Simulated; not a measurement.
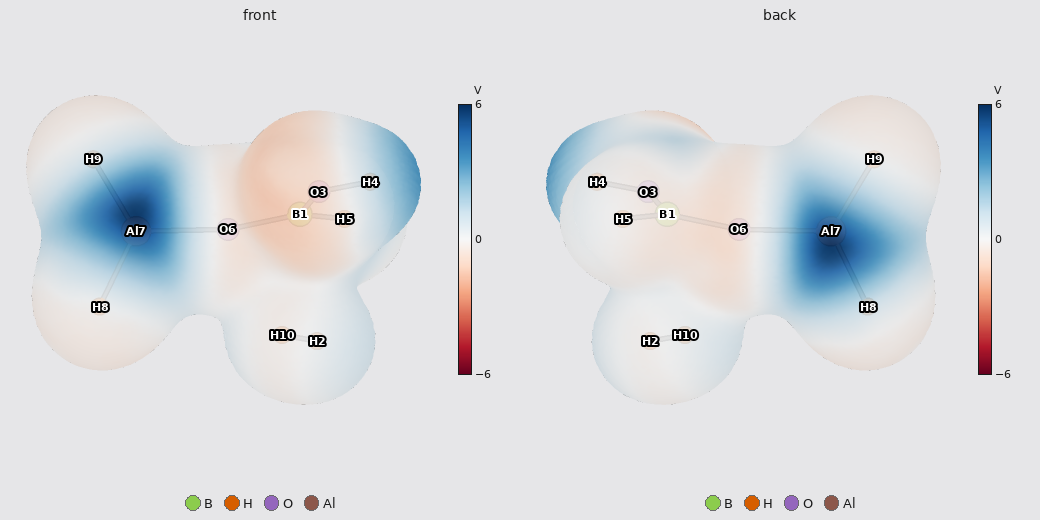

The picture shows: AlBH4O2···H2. The electrostatic potential painted on the density surface at 0.004 e/bohr³, seen from the front and from behind; red is negative and blue positive.

Not at a stationary point (largest force 1.9 eV/Å).

The calculation used RKS CAM-B3LYP-D4/def2-SVP.

| atom | x (Å) | y (Å) | z (Å) |
| --- | --- | --- | --- |
| B | 0.1621 | 0.5399 | -0.0641 |
| H | -0.2971 | -1.1901 | 1.5342 |
| O | 1.2744 | -0.0517 | -0.5636 |
| H | 1.0850 | -0.6349 | -1.3057 |
| H | -0.9248 | 0.3481 | -0.5573 |
| O | 0.3009 | 1.4081 | 0.9908 |
| Al | 0.9140 | 2.5250 | 2.1087 |
| H | 0.9761 | 2.0629 | 3.6118 |
| H | 1.3313 | 3.9526 | 1.5922 |
| H | -0.3091 | -0.5456 | 1.8505 |

> Which sites attract a positive test charge, and which a negative one?

A positive charge is drawn to the negative regions and a negative charge to the positive ones. The most negative region (about −1.5 V) lies over O3, the most positive (about +5.7 V) over Al7. O3 is a likely acceptor of a hydrogen bond.

Cost: the CAM-B3LYP-D4/def2-SVP relaxation behind this (10 atoms in its input) took 22 s of wall time on 4 threads of Arm Neoverse V1, with a peak memory of 0.2 GiB. The host was shared with other jobs. The program was a development build.
